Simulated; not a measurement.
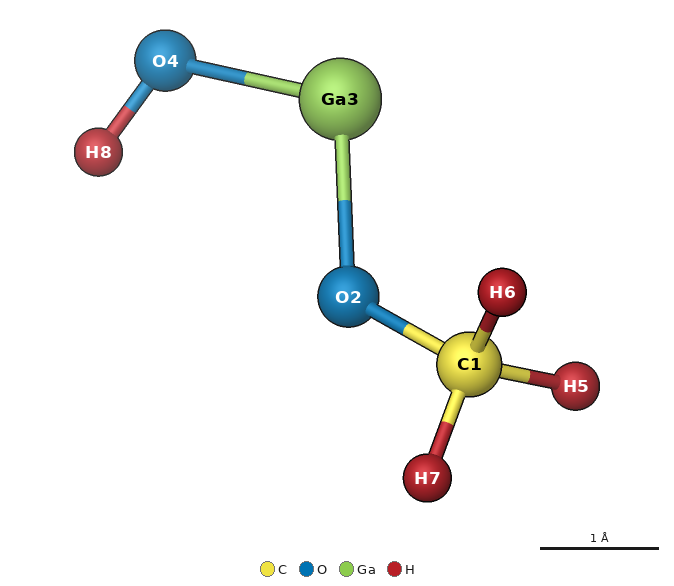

The view is orthographic, and the bar gives the scale. The species is neutral and a spin doublet. The geometry was computed by an optimisation with PBE0-D4/def2-TZVP. No frequency run is at hand to confirm it as a minimum.

Write Cartesian coordinates in Å in the frame of the picture: x to the right, y up, z towards the viewer, origin at the mean of the atomic positions.

```xyz
8
CH4GaO2
C    0.88  -0.83   0.79
O   -0.15  -0.26   0.03
Ga  -0.22   1.42  -0.64
O   -1.70   1.75  -1.59
H    1.78  -1.02   0.20
H    1.16  -0.22   1.66
H    0.52  -1.80   1.17
H   -2.27   0.97  -1.62
```

Cost: the PBE0-D4/def2-TZVP relaxation behind this (8 atoms in its input) took 32 s (wall time) on 2 threads of AMD EPYC 7R13. The host was shared, so the time is rough. The program was a development build.
